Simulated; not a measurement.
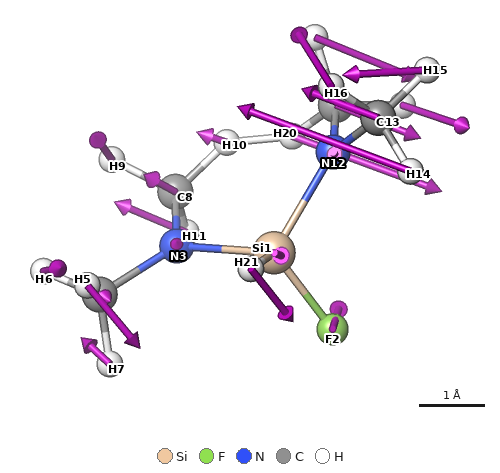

A relaxation of C$_{4}$H$_{13}$FN$_{2}$Si. The starting structure is drawn; purple arrows show the displacements, at their true length. The two geometries are superimposed by the best rigid fit.

A ball-and-stick model, seen from a free direction.

The run prepares the start of a later molecular dynamics calculation, from a guessed geometry.

Method: RKS B3LYP-D4/6-31G. Set-up: no spin polarisation; force threshold 0.02 eV/Å; at most 40 steps.

Question: Atoms of which element are displaced furthest, and by how much?

Answer: Hydrogen: up to 3.01 Å, against 1.49 Å for carbon.

Question: Describe the change and its energy.

Answer: The energy falls by 2.063 eV in 25 geometry steps. Largest force component: 5 eV/Å at the start, 0.0088 eV/Å at the end. The largest move after the best rigid fit is that of an H atom, 3.01 Å. By element the largest moves are H 3.01 Å, C 1.49 Å, F 1.39 Å, Si 0.60 Å, N 0.33 Å. Near-neighbour distances that change, for instance: H–H 1.021 → 3.966 Å, F–Si 1.590 → 1.709 Å, N–Si 1.820 → 1.744 Å, H–Si 1.459 → 1.500 Å. Among the angles between lasting bonds that change: N–Si–H 109.5° → 120.7°, F–Si–N 109.5° → 102.6°, F–Si–N 109.5° → 115.9°. Among other motions, groups turn about N–Si by about 100°, C–N by about 45°, C–N by about 40°.

Limits of the set-up: the basis has no polarisation functions, which atoms past neon need.

Run time: the B3LYP-D4/6-31G relaxation behind this (21 atoms in its input) needed 5.7 min of wall time on 2 threads of Intel Xeon at 2.5 GHz (Skylake/Cascade Lake), with a peak memory of 0.34 GiB. The command was `dft run input.yaml --threads 2 --pin off --max-ram 3072MiB --backend cpu --events-out ev --progress --plain --runs-dir out`. The host was shared with other jobs. The program was a development build.
